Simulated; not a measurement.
A series of calculations on C2H7BO2

Part 1: Relaxation

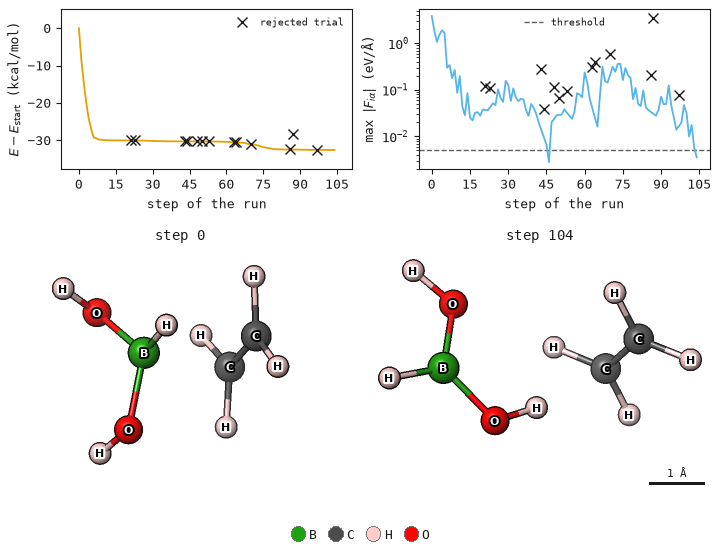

First and last geometry of a relaxation of C$_{2}$H$_{7}$BO$_{2}$ (started from a transition state, displaced along its imaginary mode), with the history of the run. Style: ball-and-stick. Shown at a tilt.

These are results of RKS PBE0-D4/def2-TZVP, not measurements. Set-up: force threshold 0.005 eV/Å; at most 200 steps.

### Read the history and describe the run.

It converged. An H atom moves most after the best rigid fit: 2.69 Å. By element the largest moves are H 2.69 Å, B 1.25 Å, O 0.78 Å, C 0.57 Å. Near-neighbour distances that change, for instance: B–C 2.151 → 3.891 Å, B–C 2.263 → 3.892 Å, B–O 1.467 → 1.369 Å, B–H 1.107 → 1.199 Å. Bond angles that change, for instance: B–O–H 101.4° → 112.6°, H–C–H 112.2° → 117.1°, B–O–H 117.7° → 112.9°. The energy falls by 32.6 kcal/mol in 91 accepted moves (104 points after the start). The largest force component goes from 3.9 to 0.0036 eV/Å. The line search rejected the trial steps at points 21, 23, 43, 44, 48, 50, 53, 63 and more of the run, counted from 0. The forces were under the threshold at step 46 (counted from 0), but the run went on from there. The run took of the order of 16 core-minutes on a shared host.

```json
{"step": "0", "E − E(0), kcal/mol": "0.00", "largest force component, eV/Å": "3.8610", "note": ""}
{"step": "1", "E − E(0), kcal/mol": "-8.58", "largest force component, eV/Å": "1.8800", "note": ""}
{"step": "2", "E − E(0), kcal/mol": "-14.76", "largest force component, eV/Å": "1.0750", "note": ""}
{"step": "3", "E − E(0), kcal/mol": "-20.00", "largest force component, eV/Å": "1.5290", "note": ""}
{"step": "4", "E − E(0), kcal/mol": "-24.26", "largest force component, eV/Å": "1.9070", "note": ""}
{"step": "5", "E − E(0), kcal/mol": "-27.00", "largest force component, eV/Å": "1.6730", "note": ""}
{"step": "6", "E − E(0), kcal/mol": "-29.29", "largest force component, eV/Å": "0.2994", "note": ""}
{"step": "7", "E − E(0), kcal/mol": "-29.41", "largest force component, eV/Å": "0.3418", "note": ""}
{"step": "8", "E − E(0), kcal/mol": "-29.77", "largest force component, eV/Å": "0.1778", "note": ""}
{"step": "9", "E − E(0), kcal/mol": "-29.83", "largest force component, eV/Å": "0.2679", "note": ""}
{"step": "10", "E − E(0), kcal/mol": "-29.91", "largest force component, eV/Å": "0.0866", "note": ""}
{"step": "15", "E − E(0), kcal/mol": "-29.99", "largest force component, eV/Å": "0.0254", "note": ""}
{"step": "20", "E − E(0), kcal/mol": "-30.02", "largest force component, eV/Å": "0.0377", "note": ""}
{"step": "25", "E − E(0), kcal/mol": "-30.06", "largest force component, eV/Å": "0.0471", "note": ""}
{"step": "30", "E − E(0), kcal/mol": "-30.15", "largest force component, eV/Å": "0.1302", "note": ""}
{"step": "35", "E − E(0), kcal/mol": "-30.24", "largest force component, eV/Å": "0.0646", "note": ""}
{"step": "40", "E − E(0), kcal/mol": "-30.26", "largest force component, eV/Å": "0.0411", "note": ""}
{"step": "45", "E − E(0), kcal/mol": "-30.27", "largest force component, eV/Å": "0.0067", "note": ""}
{"step": "50", "E − E(0), kcal/mol": "-30.28", "largest force component, eV/Å": "0.0687", "note": "rejected"}
{"step": "55", "E − E(0), kcal/mol": "-30.31", "largest force component, eV/Å": "0.0240", "note": ""}
{"step": "59", "E − E(0), kcal/mol": "-30.37", "largest force component, eV/Å": "0.0694", "note": ""}
{"step": "64", "E − E(0), kcal/mol": "-30.33", "largest force component, eV/Å": "0.4008", "note": "rejected"}
{"step": "69", "E − E(0), kcal/mol": "-30.98", "largest force component, eV/Å": "0.1442", "note": ""}
{"step": "74", "E − E(0), kcal/mol": "-31.62", "largest force component, eV/Å": "0.3643", "note": ""}
{"step": "79", "E − E(0), kcal/mol": "-32.33", "largest force component, eV/Å": "0.0627", "note": ""}
{"step": "84", "E − E(0), kcal/mol": "-32.44", "largest force component, eV/Å": "0.0428", "note": ""}
{"step": "89", "E − E(0), kcal/mol": "-32.48", "largest force component, eV/Å": "0.0374", "note": ""}
{"step": "94", "E − E(0), kcal/mol": "-32.54", "largest force component, eV/Å": "0.0459", "note": ""}
{"step": "99", "E − E(0), kcal/mol": "-32.56", "largest force component, eV/Å": "0.0472", "note": ""}
{"step": "104", "E − E(0), kcal/mol": "-32.57", "largest force component, eV/Å": "0.0036", "note": ""}
```

Part 2: Relaxation

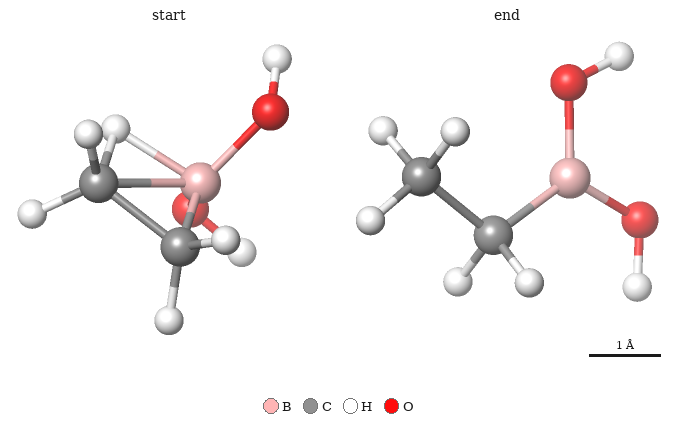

The structure of C$_{2}$H$_{7}$BO$_{2}$ (started from a transition state, displaced along its imaginary mode) before (left) and after (right) a relaxation, at one scale.

A ball-and-stick model, seen from a free direction.

These are results of RKS PBE0-D4/def2-TZVP, not measurements.

Input
```yaml
crystal:
  periodic: [false, false, false]
  atoms:
    - {symbol: B, position_ang: [-0.350311, -0.158731, 0.348690]}
    - {symbol: C, position_ang: [0.962124, -0.441556, -0.060039]}
    - {symbol: C, position_ang: [0.488167, 0.668817, -0.914573]}
    - {symbol: H, position_ang: [-0.631931, 0.917710, -0.556049]}
    - {symbol: O, position_ang: [-0.626533, 0.632534, 1.579984]}
    - {symbol: O, position_ang: [-1.347144, -1.150695, -0.058964]}
    - {symbol: H, position_ang: [1.089405, -1.432551, -0.538701]}
    - {symbol: H, position_ang: [1.765115, -0.207284, 0.664673]}
    - {symbol: H, position_ang: [0.308630, 0.429728, -1.977889]}
    - {symbol: H, position_ang: [0.978927, 1.648147, -0.778575]}
    - {symbol: H, position_ang: [-0.362377, 0.010684, 2.270411]}
    - {symbol: H, position_ang: [-2.273971, -0.916703, 0.021032]}
basis:
  gaussian: {orbitals: def2-TZVP}
hamiltonian: {xc: pbe0, dispersion: d4}
relax: {f_tol: 0.005, max_steps: 200}
```

What changed between the two?

The energy falls by 57.9 kcal/mol in 33 accepted moves (37 points after the start). The largest force component goes from 6.6 to 0.0035 eV/Å. The line search rejected the trial steps at points 13, 25, 26, 30 of the run, counted from 0. The forces were under the threshold at step 27 (counted from 0), but the run went on from there. O5 moves most after the best rigid fit: 1.66 Å. Largest moves by element: O 1.66 Å, H 1.27 Å, C 0.63 Å, B 0.52 Å. Near-neighbour distances that change, for instance: B1–H4 1.434 → 2.884 Å, B1–C3 1.727 → 2.620 Å, B1–C2 1.403 → 1.575 Å, B1–O5 1.489 → 1.373 Å. Bonds break: B1–H4 (1.43 → 2.88 Å). Among the angles between lasting bonds that change: B1–C2–C3 73.6° → 115.5°, B1–O5–H11 101.4° → 113.4°, H7–C2–H8 112.9° → 104.5°. Among other motions, torsion angles change about B1–O5 by about 85°, B1–O6 by about 25°.

Part 3: Reaction

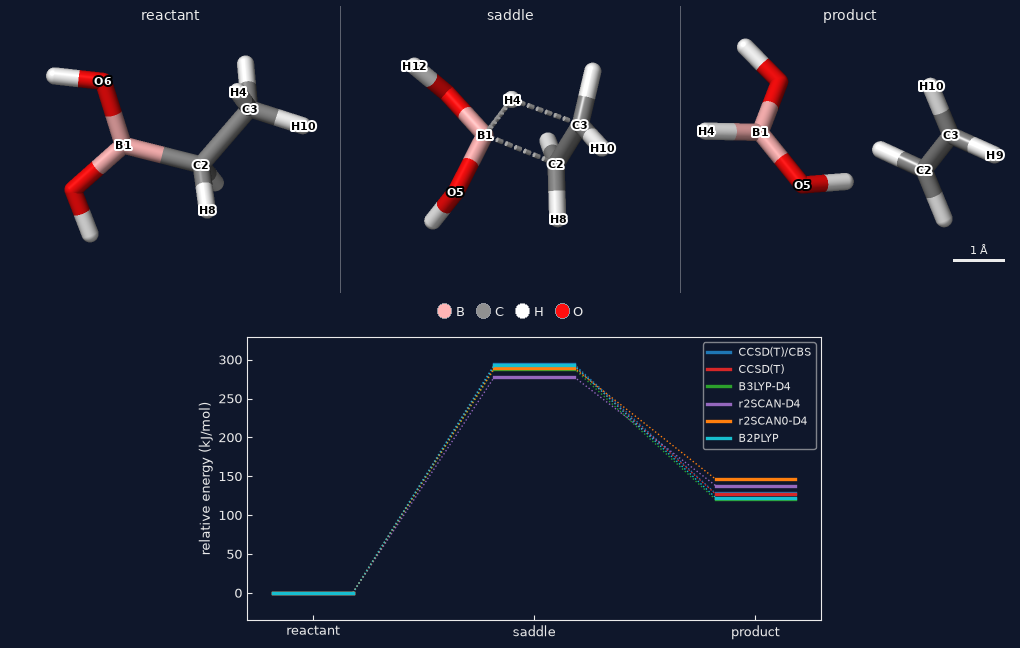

A reaction step of C2H7BO2, with its energy diagram. A stick model, seen face on. Dashed sticks mark bonds that form or break.

Stationary points at PBE0-D4/def2-TZVP, single-point energies with CCSD(T)/CBS, CCSD(T), B3LYP-D4, r2SCAN-D4, r2SCAN0-D4, B2PLYP (def2-TZVPP where no basis is named). The energies are electronic, without zero-point or thermal terms, and both ends are the minima reached downhill from the saddle, with any fragments still in contact. CCSD(T)/CBS stands for a frozen-core estimate: MP2 correlation extrapolated from def2-TZVPP and def2-QZVPP, CCSD(T) minus MP2 from the smaller set.

What happens, and what does it cost?

Counted by bonded pieces, the reactant holds C₂H₇BO₂ and the product holds BH₃O₂ + C₂H₄. From the reactant over the saddle to the product, a bond forms: B–H (2.88 → 1.27 → 1.20 Å). Bonds break: B–C (1.57 → 1.83 → 3.89 Å), C–H (1.09 → 1.70 → 5.07 Å). The saddle has one imaginary mode, 637i cm⁻¹. With CCSD(T)/CBS the barrier is 294.1 kJ/mol from the reactant and 166.1 kJ/mol from the product, and the product lies 128.0 kJ/mol above the reactant.

```tsv
level	barrier from the reactant (kJ/mol)	barrier from the product (kJ/mol)	the product less the reactant (kJ/mol)
CCSD(T)/CBS	294.1	166.1	128.0
CCSD(T)	291.7	164.5	127.3
B3LYP-D4	288.5	168.3	120.2
r2SCAN-D4	277.9	139.8	138.1
r2SCAN0-D4	289.2	142.8	146.4
B2PLYP	292.5	169.8	122.7
```

Against CCSD(T)/CBS, B2PLYP comes closest on the barrier from the reactant (−1.6 kJ/mol) and r2SCAN-D4 misses most (−16.3 kJ/mol).
